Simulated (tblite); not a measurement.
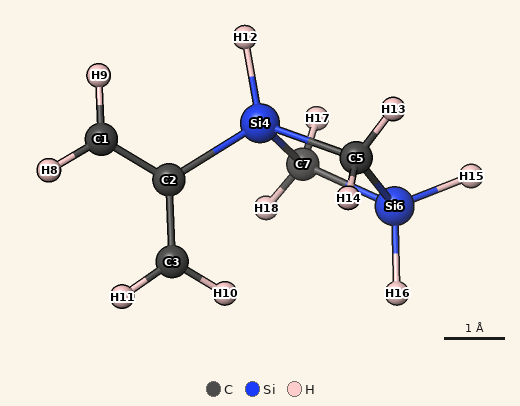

*The structure as given in the input (ball-and-stick view, seen at a tilt; atoms are numbered from 1 in the order of the input).*

Bond lengths as drawn: C–C 1.38 Å, C–H 1.07 to 1.09 Å, C–Si 1.89 to 1.92 Å and H–Si 1.46 to 1.47 Å.

## Run report: C$_{5}$H$_{11}$Si$_{2}$, frequency calculation

C$_{5}$H$_{11}$Si$_{2}$, multiplicity 2, computed with GFN2-xTB harmonic vibrations, gas phase (tblite 0.8.0).

It belongs to a series of runs on one base structure; here: H removed from sp3 C.

Input:
```
{"job": {"kind": "ir", "xc": "GFN2-xTB", "basis": "xTB"}, "charge": 0, "multiplicity": 2}
C      2.846443    -0.221762     0.533482
C      1.632186     0.002579    -0.073354
C      1.555049     0.448361    -1.374710
Si     0.019857    -0.298837     0.875461
C     -1.211591     1.171144     0.745009
Si    -2.401927     0.162534    -0.369676
C     -1.248036    -1.347796    -0.116624
H      3.775518    -0.058754     0.011350
H      2.910354    -0.568528     1.548508
H      0.606903     0.623553    -1.851025
H      2.442022     0.635872    -1.958390
H      0.309455    -0.769376     2.236564
H     -1.645954     1.460068     1.698063
H     -0.811861     2.078618     0.300289
H     -3.760910     0.000672     0.151788
H     -2.459957     0.637583    -1.755195
H     -1.698373    -2.149434     0.462135
H     -0.867938    -1.800182    -1.028623
```

The first line tells a small driver script what to run in tblite; the rest is the geometry in Å.

Hardware: 1 CPU thread, shared host.

Command:
```bash
OMP_NUM_THREADS=1 python <driver script> task.json out
```

Output:
```
mode    cm-1     km/mol
  1      34.4      0.01
  2      51.2      0.27
  3     121.3      0.39
  4     153.2      0.75
  5     259.3      0.97
  6     356.9      6.52
  7     392.3      0.31
  8     394.0      0.44
  9     400.9      4.44
 10     438.3     35.05
 11     487.5      0.14
 12     522.6      0.27
 13     541.7     29.08
 14     602.4     67.70
 15     614.0      2.74
 16     614.7      5.68
 17     618.9     72.58
 18     682.0      1.75
 19     700.8    123.14
 20     726.9    253.16
 21     759.9    242.41
 22     762.6     82.09
 23     770.8     31.83
 24     778.0    366.29
 25     797.9     80.57
 26     913.6      0.97
 27     954.6      0.91
 28     955.0      5.20
 29    1039.3      5.01
 30    1079.3     97.48
 31    1088.8      0.01
 32    1327.6      7.66
 33    1361.1      1.96
 34    1449.1      0.51
 35    1465.4      6.53
 36    1466.5      0.23
 37    1474.3      3.37
 38    2204.7    279.22
 39    2225.3    579.98
 40    2242.4    299.73
 41    3007.3      3.28
 42    3010.6     74.73
 43    3018.0     11.61
 44    3018.4     28.53
 45    3081.4     11.48
 46    3085.9     71.81
 47    3128.2     32.39
 48    3138.6     34.54
```

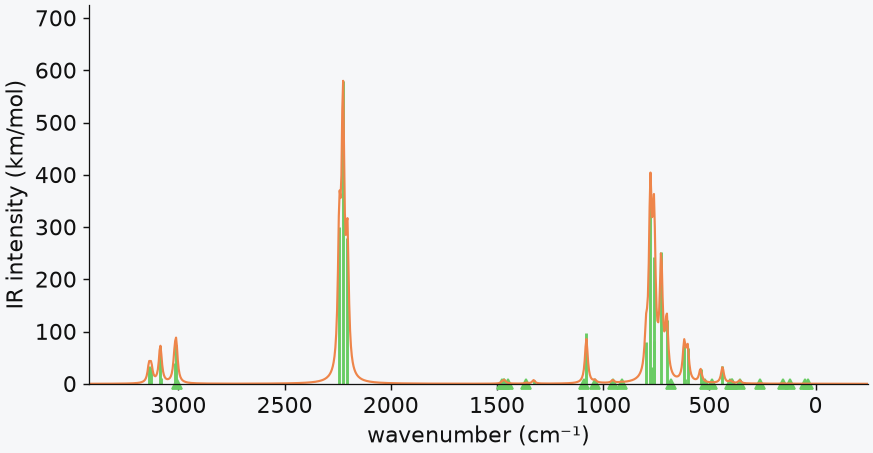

*Harmonic infrared spectrum, unscaled: sticks (degenerate modes added up, dark ones marked on the axis) with a Lorentzian envelope of 16 cm⁻¹ full width, scaled to the tallest stick.*

48 modes from 34 to 3139 cm⁻¹, none imaginary. The strongest line is at 2225 cm⁻¹ (580 km/mol).

Summary:

```json
{"quantity": "outcome", "value": "converged"}
{"quantity": "total energy", "value": "−534.1195 eV"}
{"quantity": "zero-point energy", "value": "83.3690 kcal/mol"}
{"quantity": "wall time", "value": "0.77 s"}
{"quantity": "peak memory", "value": "0.18 GiB"}
```

Hardware used: one thread of Arm Neoverse V1. The machine was shared with other jobs.
